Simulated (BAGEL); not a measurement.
# SiHSBr (SMILES S[Si]Br): HF/6-31G(d) (density fitting with qzvpp-jkfit, spherical functions)

Aim: the vertical electron affinity of SiHSBr at HF/6-31G* (density fitting with qzvpp-jkfit, spherical functions), from 2 runs. 

The calculation is run with BAGEL 1.2.2.

## (1) The system as given

SiHSBr has 4 atoms, charge 0, and is taken as a singlet. As SMILES, `S[Si]Br`. The coordinates come from a PBE0-D4/def2-TZVP relaxation.

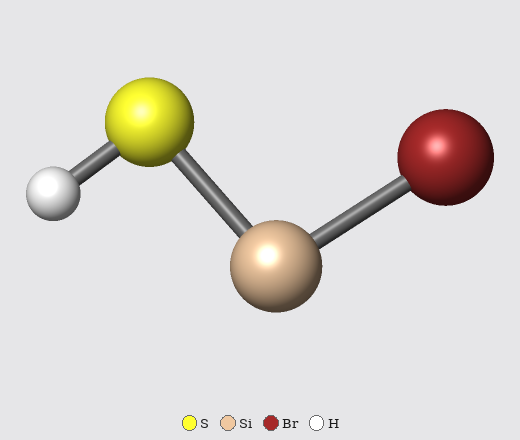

Viewed from a chosen angle; sulfur yellow, silicon light orange, bromine red, hydrogen white.

## (2) The energy at HF/6-31G(d) (density fitting with qzvpp-jkfit, spherical functions)

hf.json

```json
{ "bagel": [

{
  "title": "molecule",
  "basis": "6-31gs.json",
  "df_basis": "qzvpp-jkfit",
  "angstrom": true,
  "geometry": [
    { "atom": "S", "xyz": [   -0.100100,    0.958900,   -0.584700 ] },
    { "atom": "Si", "xyz": [   -0.298800,   -0.908900,    0.423800 ] },
    { "atom": "Br", "xyz": [    1.856500,   -1.105400,    1.067300 ] },
    { "atom": "H", "xyz": [   -1.402100,    0.995100,   -0.926700 ] }
  ]
},
{
  "title": "hf"
},
{
  "title": "print",
  "file": "orbitals.molden",
  "orbitals": true
}

]}
```

The basis set 6-31G* is read from a file made from the Basis Set Exchange's data (not shown).

Launch:

```console
BAGEL_NUM_THREADS=1 BAGEL hf.json > hf.out
```

The program printed:

```text
* using 1 threads per process

  ===============================================================
  ===============================================================

  *** Geometry ***

  { "atom" : "S", "xyz" : [     -0.189162,      1.812058,     -1.104923 ] },
  { "atom" : "Si", "xyz" : [     -0.564650,     -1.717572,      0.800866 ] },
  { "atom" : "Br", "xyz" : [      3.508277,     -2.088903,      2.016905 ] },
  { "atom" : "H", "xyz" : [     -2.649585,      1.880466,     -1.751209 ] },

  Number of auxiliary basis functions:      540

  Since a DF basis is specified, we compute 2- and 3-index integrals:
    o Being stored without compression. Storage requirement is 0.021 GB

  Number of basis functions:       70
  Number of electrons      :       66

    * METHOD: MOLECULE                             0.30

  *** RHF ***

  === Nuclear Repulsion ===
   273.9404626208

      * DIIS with orbital gradients will be used.

  === RHF iteration (6-31gs.json) ===
      0      -3259.08157526          0.00947160           0.10
      1      -3259.13813622          0.00495314           0.10
      2      -3259.15153002          0.00102280           0.10
      3      -3259.15279893          0.00030282           0.10
      4      -3259.15293763          0.00008885           0.10
      5      -3259.15295565          0.00002845           0.10
      6      -3259.15295707          0.00001024           0.10
      7      -3259.15295721          0.00000264           0.10
      8      -3259.15295722          0.00000073           0.10
      9      -3259.15295722          0.00000021           0.10
     10      -3259.15295722          0.00000008           0.10
     11      -3259.15295722          0.00000003           0.10
     12      -3259.15295722          0.00000001           0.10
     13      -3259.15295722          0.00000000           0.10
    * SCF iteration converged.

    * Permanent dipole moment:
           (    0.940592,     0.050835,     0.203487) a.u.

    * METHOD: HF                                   1.64

    * METHOD: PRINT                                0.01

  ===============================================================
```

Wall time 2.1 s (1 thread of Arm Neoverse V2, shared host); peak memory 0.12 GiB.

## (3) The doublet anion

calc.json

```json
{ "bagel": [

{
  "title": "molecule",
  "basis": "6-31gs.json",
  "df_basis": "qzvpp-jkfit",
  "angstrom": true,
  "geometry": [
    { "atom": "S", "xyz": [   -0.100100,    0.958900,   -0.584700 ] },
    { "atom": "Si", "xyz": [   -0.298800,   -0.908900,    0.423800 ] },
    { "atom": "Br", "xyz": [    1.856500,   -1.105400,    1.067300 ] },
    { "atom": "H", "xyz": [   -1.402100,    0.995100,   -0.926700 ] }
  ]
},
{
  "title": "uhf",
  "charge": -1,
  "nopen": 1
},
{
  "title": "print",
  "file": "orbitals.molden",
  "orbitals": true
}

]}
```

The basis set 6-31G* is read from a file made from the Basis Set Exchange's data (not shown).

Launch:

```console
BAGEL_NUM_THREADS=1 BAGEL calc.json > calc.out
```

The program printed:

```text
* using 1 threads per process

  ===============================================================
  ===============================================================

  *** Geometry ***

  { "atom" : "S", "xyz" : [     -0.189162,      1.812058,     -1.104923 ] },
  { "atom" : "Si", "xyz" : [     -0.564650,     -1.717572,      0.800866 ] },
  { "atom" : "Br", "xyz" : [      3.508277,     -2.088903,      2.016905 ] },
  { "atom" : "H", "xyz" : [     -2.649585,      1.880466,     -1.751209 ] },

  Number of auxiliary basis functions:      540

  Since a DF basis is specified, we compute 2- and 3-index integrals:
    o Being stored without compression. Storage requirement is 0.021 GB

  Number of basis functions:       70
  Number of electrons      :       66

    * METHOD: MOLECULE                             0.30

  *** Open-shell HF ***

  === Nuclear Repulsion ===
   273.9404626208

      * DIIS with orbital gradients will be used.

  === UHF iteration (6-31gs.json) ===
      0      -3259.11198357          0.01527050           0.21
      1      -3259.16164749          0.00742080           0.21
      2      -3259.16895896          0.00368058           0.21
      3      -3259.17043100          0.00072167           0.21
      4      -3259.17088606          0.00019479           0.21
      5      -3259.17095375          0.00006219           0.21
      6      -3259.17097917          0.00001930           0.20
      7      -3259.17098419          0.00000901           0.20
      8      -3259.17098587          0.00000478           0.21
      9      -3259.17098682          0.00000216           0.21
     10      -3259.17098701          0.00000154           0.21
     11      -3259.17098715          0.00000091           0.21
     12      -3259.17098720          0.00000038           0.21
     13      -3259.17098721          0.00000014           0.21
     14      -3259.17098721          0.00000007           0.21
     15      -3259.17098721          0.00000004           0.21
     16      -3259.17098721          0.00000002           0.21
     17      -3259.17098721          0.00000001           0.21
    * SCF iteration converged.

    * S^2 (UHF) is 0.7729

    * Permanent dipole moment:
           (   -0.637726,    -0.090129,    -0.106455) a.u.

    * METHOD: UHF                                  3.98

    * METHOD: PRINT                                0.01

  ===============================================================
```

It took 4.5 s on 1 thread of Arm Neoverse V2, shared host; peak memory 0.12 GiB.

## (4) Results

Level: HF/6-31G* (density fitting with qzvpp-jkfit, spherical functions).

```
                                         quantity           value
                     singlet SiHSBr: total energy  -3259.15296 Eh
                    singlet SiHSBr: dipole moment          2.45 D
                      singlet SiHSBr: HOMO energy        -9.66 eV
                      singlet SiHSBr: LUMO energy         0.28 eV
                    singlet SiHSBr: HOMO–LUMO gap         9.94 eV
                      doublet anion: total energy  -3259.17099 Eh
                              doublet anion: ⟨S²⟩           0.773
vertical electron affinity (to the doublet anion)        0.491 eV
```

At fixed nuclei the extra electron is bound by 0.49 eV (11.3 kcal/mol). The basis has no diffuse functions, so the error can be as large as this value.
